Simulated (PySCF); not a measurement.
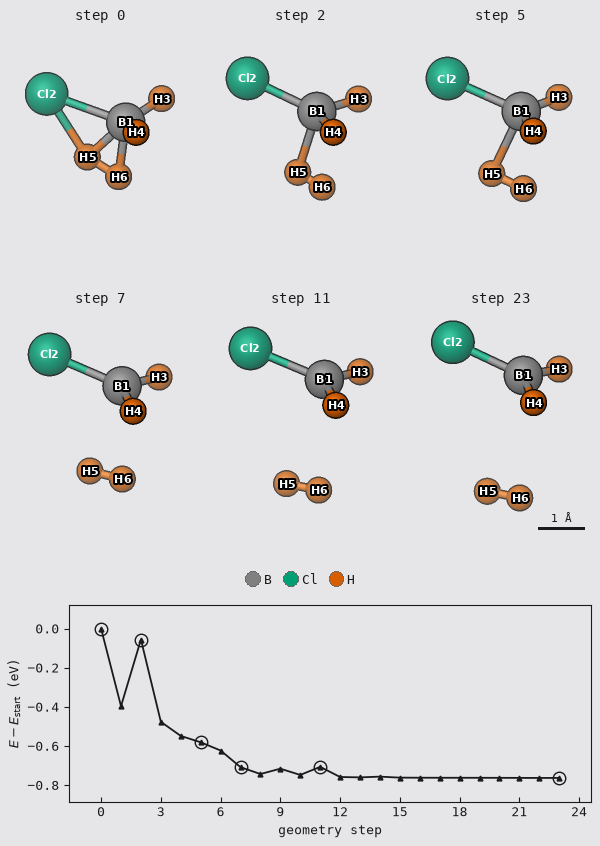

Frames of a relaxation of BH$_{4}$Cl (started from a transition state, displaced along its imaginary mode), marked on the history of the run. A ball-and-stick model, seen at a tilt.

These are results of RKS PBE0-D4/def2-TZVP, density fitting (PySCF), not measurements. 

What happens along the run?

Answer. The largest move after the best rigid fit is that of H5, 1.22 Å. Largest moves by element: H 1.22 Å, Cl 0.85 Å, B 0.71 Å. Near-neighbour distances that change, for instance: Cl2–H5 1.686 → 3.556 Å, B1–H5 1.279 → 2.971 Å, B1–H6 1.324 → 2.935 Å, B1–Cl2 1.878 → 1.735 Å. Bonds break, among them: B1–H5 (1.28 → 2.97 Å), B1–H6 (1.32 → 2.93 Å). Among the angles between lasting bonds that change: Cl2–B1–H3 112.7° → 118.1°. The energy falls by 0.763 eV in 23 geometry steps. From step 0 to 2: H5 moves most (0.41 Å), energy −0.056 eV. From step 2 to 5: H5 moves most (0.14 Å), energy −0.525 eV. From step 5 to 7: H5 moves most (0.35 Å), energy −0.127 eV. From step 7 to 11: H5 moves most (0.34 Å), energy +0.001 eV. From step 11 to 23: H6 moves most (0.19 Å), energy −0.057 eV.

| step | E − E(0), eV |
| --- | --- |
| 0 | 0.0000 |
| 1 | -0.3963 |
| 2 | -0.0557 |
| 3 | -0.4762 |
| 4 | -0.5484 |
| 5 | -0.5808 |
| 6 | -0.6229 |
| 7 | -0.7079 |
| 8 | -0.7431 |
| 9 | -0.7158 |
| 10 | -0.7477 |
| 11 | -0.7064 |
| 12 | -0.7584 |
| 13 | -0.7602 |
| 14 | -0.7565 |
| 15 | -0.7616 |
| 16 | -0.7620 |
| 17 | -0.7622 |
| 18 | -0.7623 |
| 19 | -0.7624 |
| 20 | -0.7626 |
| 21 | -0.7628 |
| 22 | -0.7631 |
| 23 | -0.7632 |

Cost: the PBE0-D4/def2-TZVP run behind this (6 atoms in its input) needed 54 s (wall time) on 4 threads of Intel Xeon Platinum 8581C. The host was shared with other jobs, which can slow a run.
